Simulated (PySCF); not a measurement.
# CH₃F₄Si (charge −1): single-point calculation

- system: CH₃F₄Si, charge −1
- method: PBE0/pcSseg-1 single-point energy, gas phase (PySCF 2.14.0)

The run did not end well. The geometry comes from this level: B3LYP-D3(BJ)/def2-SVP.

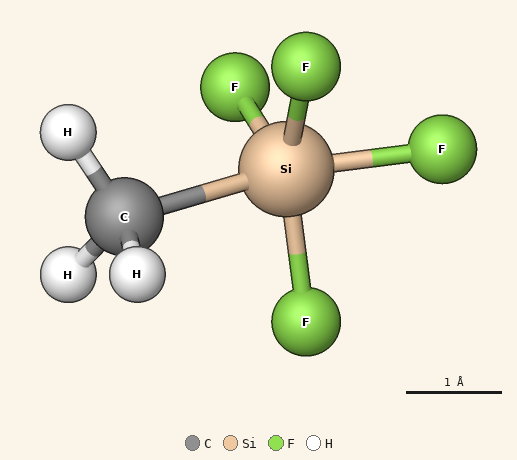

The structure (ball-and-stick view, seen at a tilt).

### The input
```
{"job": {"kind": "sp", "xc": "PBE0", "basis": "pcSseg-1", "scf": {"max_cycle": 2}, "pop": false}, "charge": -1, "multiplicity": 1}
C      1.062544     0.156911    -0.383167
Si    -0.744871    -0.113062     0.243608
F     -1.169587     1.361445    -0.469697
F     -0.499957     0.154715     1.859659
F     -0.552160    -1.769799    -0.041533
F     -2.395804    -0.421689     0.361065
H      1.415639     1.179848    -0.165781
H      1.759203    -0.566530     0.074767
H      1.124994     0.018161    -1.478921
```

The first line tells a small driver script what to run in PySCF; the rest is the geometry in Å.

Machine: 1 CPU thread, shared host.

Run as:
```bash
OMP_NUM_THREADS=1 python <driver script> task.json out
```

### The program's output
```
final grid: 85672 points
cycle   1  E = -728.2982947711  dE =  2.287e-01  |g| = 1.071e+00  |ddm| = 2.601e+00
cycle   2  E = -728.1748191200  dE =  1.235e-01  |g| = 1.467e+00  |ddm| = 1.430e+00
SCF not converged, last energy = -728.1748191200
```

### Outcome

- outcome: not converged
- total energy: −728.174819 hartree
- HOMO: −0.91 eV
- LUMO: 6.32 eV
- wall time: 1.6 s
- peak memory: 0.57 GiB

### What went wrong

Some settings of this run were drawn to be unusual or wrong. The run did not converge. At least one of its steps failed, so the values that rest on that step are not results.

Hardware: one thread of Intel Xeon Platinum 8488C. The machine was shared with other jobs.
